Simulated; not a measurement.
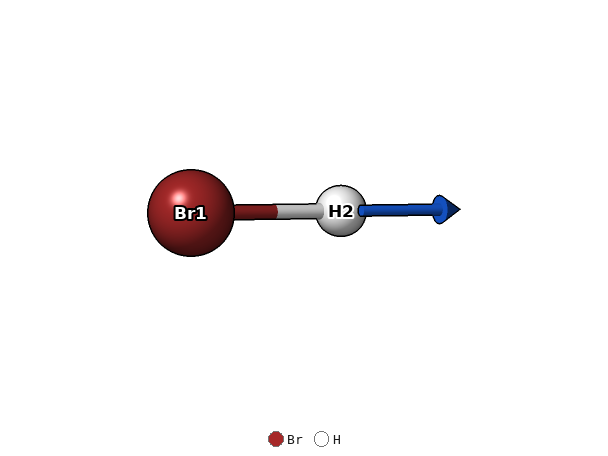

The arrows show one normal mode. Harmonic vibrations computed with RKS PBE0-D4/def2-TZVP at a stationary point of the same level.

Q: Describe the motion.

A: Mostly Br–H stretching.

Q: At what wavenumber does it lie?

A: 2666 cm⁻¹; it is mode 1 of 1 counted from the lowest.

Run time: the PBE0-D4/def2-TZVP vibrational analysis behind this (2 atoms in its input) took 3.7 s of wall time on 4 threads of Intel Xeon at 2.7 GHz. The host was shared, so the time is rough. The program was a development build.
